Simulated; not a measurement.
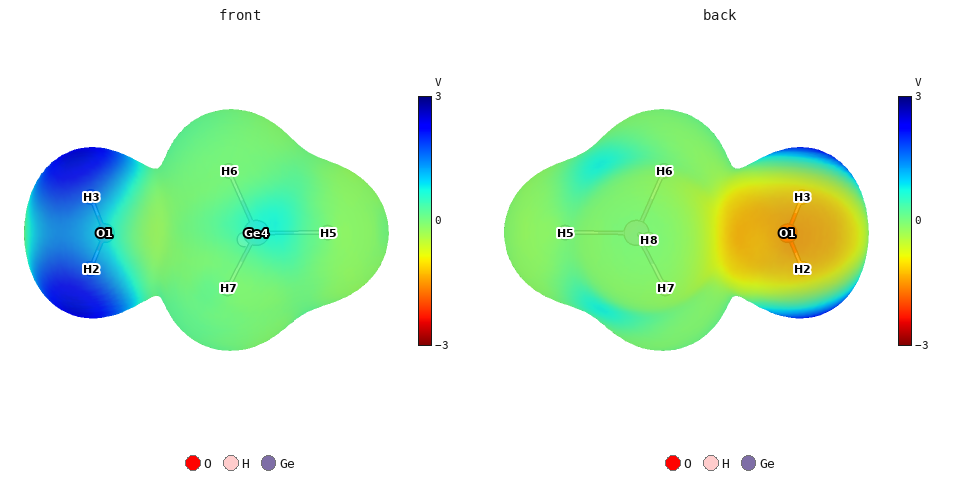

Figure. H2O···GeH4 (SMILES O.[GeH4]). The electrostatic potential painted on the density surface at 0.002 e/bohr³, seen from the front and from behind; the colour scale runs from red (negative) to blue (positive).

Geometry: PBE0-D4/def2-TZVP.

All numbers below come from RKS PBE0-D4/def2-TZVPPD.

```
atom    x (Å)    y (Å)    z (Å)
   O   0.0121  -0.0819  -1.9854
   H   0.6126   0.6330  -2.2087
   H   0.5111  -0.8868  -2.1421
  Ge  -0.2323   0.0670   1.2521
   H  -0.3073   0.1314   2.7892
   H   0.3355  -1.3016   0.8536
   H   0.7043   1.1825   0.7688
   H  -1.6360   0.2563   0.6726
```

> Describe the electrostatic potential map.

The most negative region (about −1.5 V, or −35 kcal/mol for a unit charge) lies over O1, the most positive (about +2.5 V, or +58 kcal/mol for a unit charge) over H2 and H3. O1 is a likely acceptor of a hydrogen bond.

Run time: the PBE0-D4/def2-TZVPPD run behind this (8 atoms in its input) needed 1.4 s (wall time) on 4 threads of Arm Neoverse V1. The command was `dft run in.yaml --threads 4 --pin off --events-out ev --progress --plain --max-ram 9574MiB`. The host was shared with other jobs. The program was a development build.
